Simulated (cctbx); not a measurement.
# What bonding does to the structure factors of Be₂C

Be₂C in the cubic space group Fm3̄m, with a = 4.348 Å. Static structure factors of the conventional cell, from a density by PBE in GPAW (a 550 eV cutoff and 9 × 9 × 9 k-points), are set against those of free spherical atoms at the same places. The geometry is the one relaxed with PBE. The right panel gives the relative changes of the structure factors for X-rays and for electrons, without the weakest reflections.

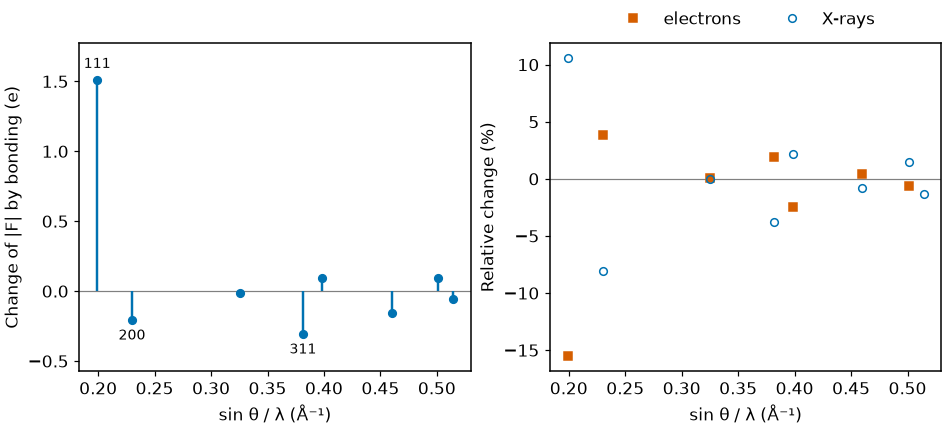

Among the reflections shown the largest change is on 111: |F| goes from 14.29 to 15.80 e, a change of +10.5 %. Past 0.33 Å⁻¹ no reflection shown changes by more than 0.31 e. The outer electrons, which bonding moves, are spread out in space, so they scatter to low angles; the compact cores rule the rest.

The structure is taken as given: this run doesn't tell whether it is the form that the compound takes at room conditions.

Values given without a source come from calculations.

Measured cost of this study's runs, whether or not they are used above (Be2C), all on 1 thread of Intel Xeon at 2.80GHz (Skylake/Cascade Lake), shared host:

| program | run | level | atoms | k-mesh | cutoff | wall time |
| --- | --- | --- | --- | --- | --- | --- |
| GPAW | SCF and density | PBE | 3 | 9×9×9 | 550 eV | 12 s |
| cctbx | structure factors | – | – | – | – | 0.35 s |

Each time is that of one step. Some steps read the files of earlier runs, which need not all be listed here.
